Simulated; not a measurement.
# Simulated STM of Zr(0001)-(2x1)-Cl, fcc site

Wanted: filled- and empty-state images of Zr(0001)-(2x1)-Cl, fcc site.

Method: plane-wave DFT, PBE, built-in PAW, in the first sound run; inputs show where later runs differ.

## Step 1: Starting point

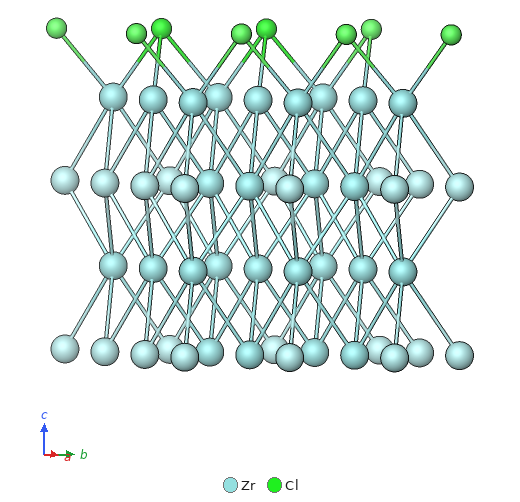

Start, viewed from the side, with the c axis up; zirconium light teal, chlorine green. 1×2×1 cells are drawn. Some periodic images of atoms are drawn too.

The cell holds 9 atoms: 8 Zr and 1 Cl. Cell: a = 6.460 Å, b = 3.230 Å, c = 26.840 Å, α = 90.0°, β = 90.0°, γ = 60.0°. Vacuum lies along c.

As a file:

```cif
data_structure
_symmetry_space_group_name_H-M 'P 1'
_symmetry_Int_Tables_number 1
_cell_length_a 6.4600
_cell_length_b 3.2300
_cell_length_c 26.8399
_cell_angle_alpha 90.000
_cell_angle_beta 90.000
_cell_angle_gamma 60.000
_cell_volume 485.01
loop_
_atom_site_label
_atom_site_type_symbol
_atom_site_fract_x
_atom_site_fract_y
_atom_site_fract_z
_atom_site_occupancy
Zr1 Zr 0.33333 0.66667 0.31669 1
Zr2 Zr 0.83333 0.66667 0.31669 1
Zr3 Zr 0.00000 0.00000 0.41255 1
Zr4 Zr 0.50000 0.00000 0.41255 1
Zr5 Zr 0.33333 0.66667 0.50840 1
Zr6 Zr 0.83333 0.66667 0.50840 1
Zr7 Zr 0.00000 0.00000 0.60425 1
Zr8 Zr 0.50000 0.00000 0.60425 1
Cl9 Cl 0.16667 0.33333 0.68331 1
```

## Step 2: Relaxation

The structure is relaxed first, because levels and dipoles at a surface follow the positions of the outer atoms.

Contents of input.yaml:

```yaml
crystal:
  lattice:
    - [6.46, 0.0, 0.0]
    - [1.615, 2.7972620542, 0.0]
    - [0.0, 0.0, 26.8399197407]
  atoms:
    - { symbol: Zr, position: [0.33333333, 0.66666667, 0.3166924522] }
    - { symbol: Zr, position: [0.83333333, 0.66666667, 0.3166924522] }
    - { symbol: Zr, position: [0.0, 0.0, 0.4125457567] }
    - { symbol: Zr, position: [0.5, 0.0, 0.4125457567] }
    - { symbol: Zr, position: [0.33333333, 0.66666667, 0.5083990612] }
    - { symbol: Zr, position: [0.83333333, 0.66666667, 0.5083990612] }
    - { symbol: Zr, position: [0.0, 0.0, 0.6042523658] }
    - { symbol: Zr, position: [0.5, 0.0, 0.6042523658] }
    - { symbol: Cl, position: [0.1666666667, 0.3333333333, 0.6833075478] }
kpoints:
  mp_grid: { grid: [5, 10, 1] }
hamiltonian:
  xc: pbe
scf:
  occupations: { method: fermi_dirac, width: 0.1 }
  convergence: { dr2_threshold: 1.0e-08 }
efield:
  axis: 3
  dipole_correction: true
  ramp_position: 0.97
  ramp_width: 0.06
relax:
  f_tol: 0.015
  max_steps: 90
  constraints: [{ sites: [0, 1, 2, 3] }]
output:
  write_potential: true
  write_density: true
  volumetric_format: npy
```

On the command line:

```sh
$ dft run input.yaml --threads 4 --pin off --max-ram 6144MiB --backend cpu --events-out ev --progress --plain --runs-dir out
```

Numbers of over 12 decimals in the logs are rounded to 6 here.

Log:

```text
Engine: dft, aarch64-unknown-linux-gnu
Pseudopotentials: kind: paw
Pseudopotential: Zr, paw, valence charge 12, recommended cutoff 420 eV (normal), Zr.paw
Pseudopotential: Cl, paw, valence charge 7, recommended cutoff 420 eV (normal), Cl.paw
Functional definition: PBE
  parameter kappa = 0.804
  parameter beta = 0.066725
  exchange = pbe_x(kappa = kappa, mu = beta*pi^2/3)
  correlation = pbe_c(beta = beta)
Crystal: 9 atoms, lattice volume = 485.006 Å³
Basis set: ecut = 420 eV, 9537 PW (Γ), exchange–correlation on 90×48×360 points (8 copies of the dense FFT grid, shifted against one another)
Bands: 62, of which v1, the nominal top of the filled ones, is band 52 counted from 1 (51 counted from 0)
Symmetry: 2 space group operations
Space group: Pm (ITA 6), of the structure as read, at distance tolerance 7.9e-5 Å
k-points: 18 of 50 (time reversal used)
Non-local potential: Zr, projectors of the file, l = 0: 3, l = 1: 2, l = 2: 2, l = 3: 2
Non-local potential: Cl, projectors of the file, l = 0: 2, l = 1: 2, l = 2: 2
PAW form: soft (Blöchl's): semilocal exchange-correlation on the pseudo side does not see the compensation charge
PAW one-centre angular grid: Zr, 590 points (default); XC on 64 Gauss nodes
PAW one-centre angular grid: Cl, 110 points (default); XC on 64 Gauss nodes
Initial density: superposition of atomic densities (neutral atoms: chi_scale 0, normalization atom), corrected by the library's trained network
Initial wavefunctions: pseudopotential atomic-orbital guess
Functional: x = pbe(κ = 0.804, μ = 0.219515), c = pbe(β = 0.066725)
SCF iter   1: F=—  HF=-34549.952353 eV  |F-HF|=—  |Δ(HF+E_count)|=         —  Δρ=7.54e-3  dr2=7.57e0  ethr=1.77e-3  p=-0.058 e·Å  D=-2.18e-2 V/Å  ΔV_dip=0.58 eV  dr2_dipole=2.48e0  V_vac-E_F(+/−)=4.65/4.07 eV  ⟨swp⟩=9.2  Hψ=5080  notcnv=0
efield: sawtooth ramp at fractional position 0.9700 (set: `efield.ramp_position`, or a place that a band, a saddle search or an elastic batch's reference lends), width 0.0600; the density the first Hamiltonian is built on has a dipole p = -0.058 e·Å; the dipole correction subtracts the counter field D = -2.18e-2 V/Å, which shifts the + side's vacuum level by +0.58 eV against the − side's; the planar-averaged density in the ramp window peaks in size at 4.9e-5 e/Å³
preconditioner: auto → LDOS  [metal: Δε(μ)=0.021 eV  Ē_g=2.770 eV  σ=0.100 eV  W_gap=0.05  n_scr=62 (ndim 8)  ℏωp=10.3 eV  f_vac=0.513  D(μ)=12.68/eV (n_scr^D=66)  β→1.0]
SCF iter   2: F=—  HF=-34549.796137 eV  |F-HF|=—  |Δ(HF+E_count)|=   1.56e-1  Δρ=2.36e-3  dr2=1.64e-1  ethr=1.77e-3  p=-0.039 e·Å  D=-1.46e-2 V/Å  ΔV_dip=0.39 eV  dr2_dipole=2.30e-2  V_vac-E_F(+/−)=4.55/4.16 eV  ⟨swp⟩=2.4  Hψ=1357  notcnv=0
SCF iter   3: F=—  HF=-34549.794062 eV  |F-HF|=—  |Δ(HF+E_count)|=   2.08e-3  Δρ=5.83e-4  dr2=6.01e-3  ethr=1.59e-4  p=-0.034 e·Å  D=-1.29e-2 V/Å  ΔV_dip=0.35 eV  dr2_dipole=2.24e-4  V_vac-E_F(+/−)=4.52/4.18 eV  ⟨swp⟩=1.9  Hψ=1316  notcnv=0
SCF iter   4: F=—  HF=-34549.794431 eV  |F-HF|=—  |Δ(HF+E_count)|=   3.69e-4  Δρ=1.73e-4  dr2=4.62e-4  ethr=5.83e-6  p=-0.036 e·Å  D=-1.36e-2 V/Å  ΔV_dip=0.36 eV  dr2_dipole=7.46e-5  V_vac-E_F(+/−)=4.54/4.18 eV  ⟨swp⟩=2.2  Hψ=1613  notcnv=0
SCF iter   5: F=—  HF=-34549.794504 eV  |F-HF|=—  |Δ(HF+E_count)|=   7.20e-5  Δρ=7.97e-5  dr2=7.93e-5  ethr=4.49e-7  p=-0.035 e·Å  D=-1.32e-2 V/Å  ΔV_dip=0.35 eV  dr2_dipole=5.37e-6  V_vac-E_F(+/−)=4.53/4.18 eV  ⟨swp⟩=2.2  Hψ=1670  notcnv=0
SCF iter   6: F=—  HF=-34549.794506 eV  |F-HF|=—  |Δ(HF+E_count)|=   2.79e-6  Δρ=2.22e-5  dr2=9.06e-6  ethr=7.70e-8  p=-0.036 e·Å  D=-1.33e-2 V/Å  ΔV_dip=0.36 eV  dr2_dipole=1.54e-6  V_vac-E_F(+/−)=4.54/4.18 eV  ⟨swp⟩=2.3  Hψ=1576  notcnv=0
SCF iter   7: F=—  HF=-34549.794448 eV  |F-HF|=—  |Δ(HF+E_count)|=   5.82e-5  Δρ=9.62e-6  dr2=1.04e-6  ethr=8.80e-9  p=-0.035 e·Å  D=-1.32e-2 V/Å  ΔV_dip=0.35 eV  dr2_dipole=4.13e-8  V_vac-E_F(+/−)=4.53/4.18 eV  ⟨swp⟩=2.6  Hψ=1564  notcnv=0
SCF iter   8: F=—  HF=-34549.794448 eV  |F-HF|=—  |Δ(HF+E_count)|=   2.99e-7  Δρ=3.38e-6  dr2=4.59e-7  ethr=1.01e-9  p=-0.035 e·Å  D=-1.32e-2 V/Å  ΔV_dip=0.35 eV  dr2_dipole=9.26e-8  V_vac-E_F(+/−)=4.53/4.18 eV  ⟨swp⟩=2.3  Hψ=1655  notcnv=0
SCF iter   9: F=-34549.794448 eV  HF=-34549.794448 eV  |F-HF|=5.11e-9  |Δ(HF+E_count)|=   4.59e-8  Δρ=1.00e-6  dr2=9.98e-9  ethr=9.71e-12  p=-0.035 e·Å  D=-1.32e-2 V/Å  ΔV_dip=0.35 eV  dr2_dipole=8.54e-10  V_vac-E_F(+/−)=4.53/4.18 eV  ⟨swp⟩=9.3  Hψ=9269  notcnv=0
SCF 1 converged in 9 iterations: F = -34549.794448 eV  dr2 = 9.98e-9
  greatest PAW one-centre occupation: 0.996 electrons in one spin orbital (limit 2), on the Zr atom at site 1 (counted from 0), in its partial waves of l = 0
relax step   1: F+E_penalty+E_count = -34549.79444847 eV  Δ(F+E_penalty+E_count) = +0.000e0 eV  max|allowed force component| = 1.386e0 eV/Å  Δτ_max = 0.0000 Å  (9 SCF iters, accepted)
Initial density: handed on by an earlier stage of this run
Initial wavefunctions: those handed on with the density
SCF iter   1: F=—  HF=-34550.207066 eV  |F-HF|=—  |Δ(HF+E_count)|=         —  Δρ=6.85e-3  dr2=3.21e0  ethr=3.10e-3  p=-0.035 e·Å  D=-1.32e-2 V/Å  ΔV_dip=0.35 eV  dr2_dipole=5.33e-1  V_vac-E_F(+/−)=4.54/4.18 eV  ⟨swp⟩=4.1  Hψ=2219  notcnv=0
efield: sawtooth ramp at fractional position 0.9700 (set: `efield.ramp_position`, or a place that a band, a saddle search or an elastic batch's reference lends), width 0.0600; the density the first Hamiltonian is built on has a dipole p = -0.035 e·Å; the dipole correction subtracts the counter field D = -1.32e-2 V/Å, which shifts the + side's vacuum level by +0.35 eV against the − side's; the planar-averaged density in the ramp window peaks in size at 6.0e-7 e/Å³
preconditioner: auto → LDOS  [metal: Δε(μ)=0.010 eV  Ē_g=2.893 eV  σ=0.100 eV  W_gap=0.02  n_scr=62 (ndim 8)  ℏωp=10.3 eV  f_vac=0.517  D(μ)=12.77/eV (n_scr^D=66)  β→1.0]
SCF iter   2: F=—  HF=-34550.090104 eV  |F-HF|=—  |Δ(HF+E_count)|=   1.17e-1  Δρ=3.41e-3  dr2=1.72e-1  ethr=3.10e-3  p=0.024 e·Å  D=8.78e-3 V/Å  ΔV_dip=-0.24 eV  dr2_dipole=6.22e-2  V_vac-E_F(+/−)=3.96/4.20 eV  ⟨swp⟩=2.0  Hψ=1662  notcnv=0
SCF iter   3: F=—  HF=-34550.083359 eV  |F-HF|=—  |Δ(HF+E_count)|=   6.75e-3  Δρ=2.50e-3  dr2=7.72e-2  ethr=1.67e-4  p=-0.011 e·Å  D=-3.98e-3 V/Å  ΔV_dip=0.11 eV  dr2_dipole=1.14e-3  V_vac-E_F(+/−)=4.29/4.18 eV  ⟨swp⟩=2.1  Hψ=1593  notcnv=0
SCF iter   4: F=—  HF=-34550.067349 eV  |F-HF|=—  |Δ(HF+E_count)|=   1.60e-2  Δρ=3.02e-4  dr2=2.12e-3  ethr=7.50e-5  p=0.005 e·Å  D=1.98e-3 V/Å  ΔV_dip=-0.05 eV  dr2_dipole=1.05e-3  V_vac-E_F(+/−)=4.13/4.18 eV  ⟨swp⟩=2.0  Hψ=1624  notcnv=0
[...]
SCF iter   5: F=—  HF=-34550.094321 eV  |F-HF|=—  |Δ(HF+E_count)|=   7.32e-6  Δρ=4.09e-5  dr2=1.64e-5  ethr=8.36e-8  p=0.011 e·Å  D=3.94e-3 V/Å  ΔV_dip=-0.11 eV  dr2_dipole=2.30e-6  V_vac-E_F(+/−)=4.07/4.17 eV  ⟨swp⟩=2.1  Hψ=1993  notcnv=0
SCF iter   6: F=—  HF=-34550.094258 eV  |F-HF|=—  |Δ(HF+E_count)|=   6.30e-5  Δρ=1.16e-5  dr2=1.08e-6  ethr=3.02e-9  p=0.011 e·Å  D=3.96e-3 V/Å  ΔV_dip=-0.11 eV  dr2_dipole=2.85e-9  V_vac-E_F(+/−)=4.07/4.17 eV  ⟨swp⟩=3.1  Hψ=2373  notcnv=0
SCF iter   7: F=—  HF=-34550.094259 eV  |F-HF|=—  |Δ(HF+E_count)|=   8.87e-7  Δρ=3.83e-6  dr2=1.56e-7  ethr=1.99e-10  p=0.011 e·Å  D=3.95e-3 V/Å  ΔV_dip=-0.11 eV  dr2_dipole=1.10e-8  V_vac-E_F(+/−)=4.07/4.18 eV  ⟨swp⟩=3.3  Hψ=2563  notcnv=0
SCF iter   8: F=—  HF=-34550.094259 eV  |F-HF|=—  |Δ(HF+E_count)|=   6.19e-8  Δρ=1.40e-6  dr2=2.20e-8  ethr=2.87e-11  p=0.011 e·Å  D=3.95e-3 V/Å  ΔV_dip=-0.11 eV  dr2_dipole=5.22e-9  V_vac-E_F(+/−)=4.07/4.18 eV  ⟨swp⟩=3.4  Hψ=2940  notcnv=0
SCF iter   9: F=-34550.094259 eV  HF=-34550.094259 eV  |F-HF|=4.22e-9  |Δ(HF+E_count)|=   1.76e-8  Δρ=4.72e-7  dr2=2.58e-9  ethr=1.84e-12  p=0.011 e·Å  D=3.95e-3 V/Å  ΔV_dip=-0.11 eV  dr2_dipole=4.18e-11  V_vac-E_F(+/−)=4.07/4.18 eV  ⟨swp⟩=9.3  Hψ=7529  notcnv=0
SCF 3 converged in 9 iterations: F = -34550.094259 eV  dr2 = 2.58e-9
relax step   3: F+E_penalty+E_count = -34550.09425865 eV  Δ(F+E_penalty+E_count) = -2.699e-2 eV  max|allowed force component| = 9.386e-2 eV/Å  Δτ_max = 0.1416 Å  (9 SCF iters, accepted)
[...]
relax step   4: F+E_penalty+E_count = -34550.09743059 eV  Δ(F+E_penalty+E_count) = -3.172e-3 eV  max|allowed force component| = 5.051e-2 eV/Å  Δτ_max = 0.0332 Å  (8 SCF iters, accepted)
SCF iter   1: F=—  HF=-34550.098072 eV  |F-HF|=—  |Δ(HF+E_count)|=         —  Δρ=2.86e-4  dr2=3.19e-3  ethr=3.30e-5  p=0.010 e·Å  D=3.55e-3 V/Å  ΔV_dip=-0.10 eV  dr2_dipole=7.54e-4  V_vac-E_F(+/−)=4.08/4.17 eV  ⟨swp⟩=2.0  Hψ=1820  notcnv=0
efield: sawtooth ramp at fractional position 0.9700 (set: `efield.ramp_position`, or a place that a band, a saddle search or an elastic batch's reference lends), width 0.0600; the density the first Hamiltonian is built on has a dipole p = 0.010 e·Å; the dipole correction subtracts the counter field D = 3.55e-3 V/Å, which shifts the + side's vacuum level by -0.10 eV against the − side's; the planar-averaged density in the ramp window peaks in size at 6.3e-7 e/Å³
preconditioner: auto → LDOS  [metal: Δε(μ)=0.019 eV  Ē_g=2.972 eV  σ=0.100 eV  W_gap=0.05  n_scr=62 (ndim 8)  ℏωp=10.3 eV  f_vac=0.519  D(μ)=12.31/eV (n_scr^D=62)  β→1.0]
SCF iter   2: F=—  HF=-34550.097954 eV  |F-HF|=—  |Δ(HF+E_count)|=   1.18e-4  Δρ=1.62e-4  dr2=3.98e-4  ethr=3.10e-6  p=0.008 e·Å  D=2.89e-3 V/Å  ΔV_dip=-0.08 eV  dr2_dipole=1.04e-5  V_vac-E_F(+/−)=4.10/4.17 eV  ⟨swp⟩=2.0  Hψ=1491  notcnv=0
SCF iter   3: F=—  HF=-34550.097909 eV  |F-HF|=—  |Δ(HF+E_count)|=   4.52e-5  Δρ=6.18e-5  dr2=4.75e-5  ethr=3.86e-7  p=0.009 e·Å  D=3.27e-3 V/Å  ΔV_dip=-0.09 eV  dr2_dipole=4.64e-6  V_vac-E_F(+/−)=4.09/4.17 eV  ⟨swp⟩=2.0  Hψ=1905  notcnv=0
SCF iter   4: F=—  HF=-34550.097912 eV  |F-HF|=—  |Δ(HF+E_count)|=   3.05e-6  Δρ=1.12e-5  dr2=7.38e-7  ethr=4.62e-8  p=0.008 e·Å  D=3.16e-3 V/Å  ΔV_dip=-0.08 eV  dr2_dipole=7.36e-9  V_vac-E_F(+/−)=4.09/4.17 eV  ⟨swp⟩=2.6  Hψ=1709  notcnv=0
SCF iter   5: F=—  HF=-34550.097854 eV  |F-HF|=—  |Δ(HF+E_count)|=   5.76e-5  Δρ=4.75e-6  dr2=2.24e-7  ethr=7.17e-10  p=0.008 e·Å  D=3.17e-3 V/Å  ΔV_dip=-0.08 eV  dr2_dipole=7.75e-9  V_vac-E_F(+/−)=4.09/4.17 eV  ⟨swp⟩=3.0  Hψ=2147  notcnv=0
SCF iter   6: F=—  HF=-34550.097854 eV  |F-HF|=—  |Δ(HF+E_count)|=   9.82e-8  Δρ=1.62e-6  dr2=2.27e-8  ethr=2.18e-10  p=0.008 e·Å  D=3.16e-3 V/Å  ΔV_dip=-0.08 eV  dr2_dipole=2.46e-9  V_vac-E_F(+/−)=4.09/4.17 eV  ⟨swp⟩=2.0  Hψ=1483  notcnv=0
SCF iter   7: F=-34550.097854 eV  HF=-34550.097854 eV  |F-HF|=5.09e-10  |Δ(HF+E_count)|=   1.94e-8  Δρ=4.01e-7  dr2=1.56e-9  ethr=9.71e-12  p=0.008 e·Å  D=3.16e-3 V/Å  ΔV_dip=-0.08 eV  dr2_dipole=1.31e-10  V_vac-E_F(+/−)=4.09/4.17 eV  ⟨swp⟩=9.3  Hψ=7807  notcnv=0
SCF 5 converged in 7 iterations: F = -34550.097854 eV  dr2 = 1.56e-9
relax step   5: F+E_penalty+E_count = -34550.09785418 eV  Δ(F+E_penalty+E_count) = -4.236e-4 eV  max|allowed force component| = 1.168e-2 eV/Å  Δτ_max = 0.0125 Å  (7 SCF iters, accepted)
NSCF: frozen V_eff on 18 k-points
the search or the solves at the SCF's close seem to have found levels that the self-consistency loop had missed (the run counts 1). By its estimate they hold 4.19e-8 electrons. The energies and the density leave them out; if the run goes on with those levels, later outputs use occupations computed again with them
SCF converged after 7 iterations
Free energy (F): -34550.097854 eV
Harris-Foulkes:  -34550.097854 eV  (|F-HF|=5.09e-10)
Internal energy: -34549.697680 eV  (E = F + TS)
E sigma→0 (E₀):  -34549.897767 eV
Entropy (-TS):   -0.400174 eV (-44.464 meV/atom)
Fermi energy:    3.363035 eV
Dipole field:    D = 0.003172 V/Å  (p = 0.008503 e·Å, saw-weighted, corrected)
Work function:   Φ+ = 4.0895 eV   Φ− = 4.1747 eV
Levels:          The Fermi level and band energies are counted from a zero that moves with the ramp; work functions are not
--- Per-component energies (eV) ---
  E_band       = -1834.944136
  E_kinetic    = 2817.368345
  E_local      = -88712.159940  (includes V_loc(G=0)·N_el)
  E_nonlocal   = 674.349432
  E_hartree    = 42834.610773
  E_xc         = -1395.171183
  E_vxc        = -1642.441530  (∫ρ·V_xc dr)
  E_paw        = -24292.435887  (= ΣΔE_a)
  E_vpaw       = -641.495265  (= ΣTr[D̂ρ^β])
  E_aug_tail   = 0.000287  (compensation charges beyond the density's cutoff)
  E_efield     = 0.000013  (sawtooth field / dipole correction)
  E_vefield    = 0.214049  (∫n·V_field dr)
  E_ewald      = 33523.740481
  E_smearing   = -0.400174  (= −TS)
  E_closure    = 0.000000  (closes the sum)
  Σ components = -34550.097854   (vs F -34550.097854, Δ=0.00e0)
--- Forces (eV/Å), atoms counted from 1 ---
  atom   1  Zr     0.00413734    -0.00238870     0.48967471
  atom   2  Zr    -0.00128971     0.00074461     0.40650348
  atom   3  Zr     0.05173662    -0.02987015    -0.51425927
  atom   4  Zr    -0.05282622     0.03049923    -0.38282813
  atom   5  Zr    -0.00470219     0.00271481    -0.00227312
  atom   6  Zr     0.00193155    -0.00111518     0.00496100
  atom   7  Zr    -0.00509869     0.00294373    -0.01168051
  atom   8  Zr     0.00539126    -0.00311264     0.00079219
  atom   9  Cl     0.00071441    -0.00041246     0.00910533
  max |Σ_I F_I| component: 5.64e-6 eV/Å
--- Band table (eV; the first three rows and the last of 18) ---
  k-point 0: bands = [... 48 lower, 3.4106, 3.6620, 3.9094, 4.0220, 4.1692, 4.1748, 4.2240, 4.2356, ... 6 higher]
  k-point 1: bands = [... 48 lower, 3.3464, 3.5743, 3.6450, 3.6984, 3.8685, 3.9371, 4.1112, 4.2830, ... 6 higher]
  k-point 2: bands = [... 48 lower, 2.9488, 3.0541, 3.2077, 3.3443, 3.4239, 3.5752, 3.7233, 3.7959, ... 6 higher]
  k-point 17: bands = [... 48 lower, 2.7056, 2.7371, 2.9756, 3.0824, 3.2227, 3.5681, 3.7450, 3.9750, ... 6 higher]
--- Relaxed structure (5 steps of the walk, 5 accepted, 0 SCFs on fresh bases) ---
  F+E_penalty+E_count = -34550.09785418 eV   max|allowed force component| = 1.168e-2 eV/Å
  atoms:
    - { symbol: Zr, position: [0.333333, 0.66666667, 0.3166924522] }
    - { symbol: Zr, position: [0.833333, 0.666667, 0.3166924522] }
    - { symbol: Zr, position: [0.0, 0.0, 0.4125457567] }
    - { symbol: Zr, position: [0.500000, 0.0, 0.4125457567] }
    - { symbol: Zr, position: [0.329439, 0.670561, 0.514013] }
    - { symbol: Zr, position: [0.836473, 0.663527, 0.509397] }
    - { symbol: Zr, position: [-0.014260, 0.014260, 0.604612] }
    - { symbol: Zr, position: [0.514158, -0.014158, 0.603651] }
    - { symbol: Cl, position: [0.180575, 0.319425, 0.672102] }
```

Wall time 2.2 min (4 threads of Arm Neoverse N1, shared host); peak memory 1.2 GiB; 8.6 min of CPU time.

This run has no spin polarisation although its electron count is odd.

Relaxation path:

| step | energy less that of the first step (eV) | largest force component (eV/Å) |
| --- | --- | --- |
| 1 | 0.0000 | 1.3857 |
| 2 | -0.2728 | 0.3065 |
| 3 | -0.2998 | 0.0939 |
| 4 | -0.3030 | 0.0505 |
| 5 | -0.3034 | 0.0117 |

The run keeps the 2 symmetry operations that it works with, so distortions that break them were not tested.

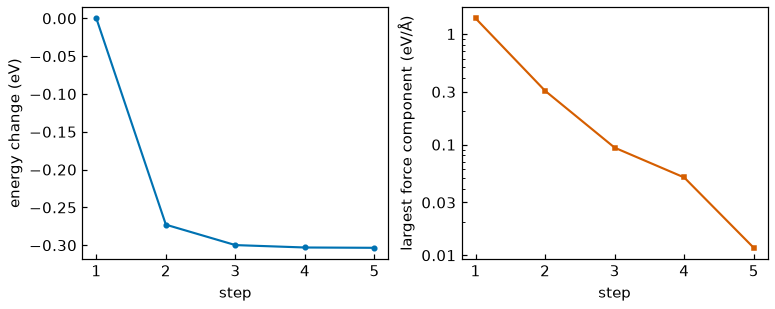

Energy and largest force along the relaxation.

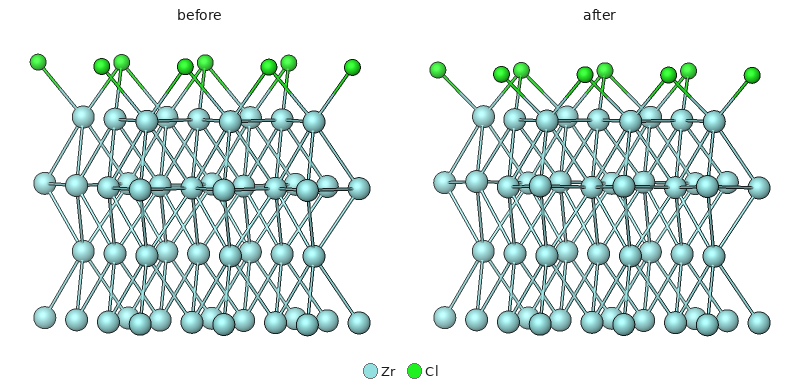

Before and after, at one scale.

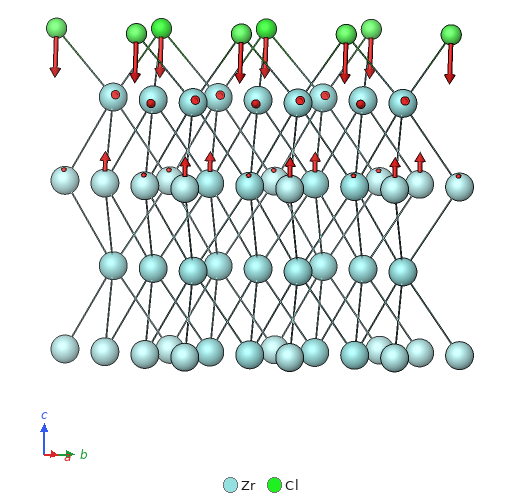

Displacements in the relaxation, exaggerated; the longest in the cell stands for 0.31 Å. 1×2×1 cells are drawn. Some periodic images of atoms are drawn too.

The atoms that moved most (Å):

| atom | dx | dy | dz | length |
| --- | --- | --- | --- | --- |
| Cl9 | 0.067 | -0.039 | -0.301 | 0.311 |
| Zr5 | -0.019 | 0.011 | 0.151 | 0.152 |
| Zr8 | 0.069 | -0.040 | -0.016 | 0.081 |
| Zr7 | -0.069 | 0.040 | 0.010 | 0.080 |
| Zr6 | 0.015 | -0.009 | 0.027 | 0.032 |

This step gave:

```
energy at zero smearing        : -34549.8978 eV
work function, upper face      : 4.090 eV
work function, lower face      : 4.175 eV
dipole along the normal        : 0.008503 e·Å
step between the vacuum levels : -0.08514 eV
```

The relaxation took 5 steps and lowered the energy by 0.30 eV; the largest force on the free atoms ends at 0.012 eV/Å.

The work function of the upper face is 4.09 eV.

[end of part 1 of 3]

[Logs are printed without paths, hosts, clocks, repeated set-up lines and the standing remarks that a program may print on its own settings, such as how far it seeks lower states.]

[Hosts, paths, dates, database ids (printed as entryN), source tags and the programs' standing remarks are cut or masked in the printed files.]
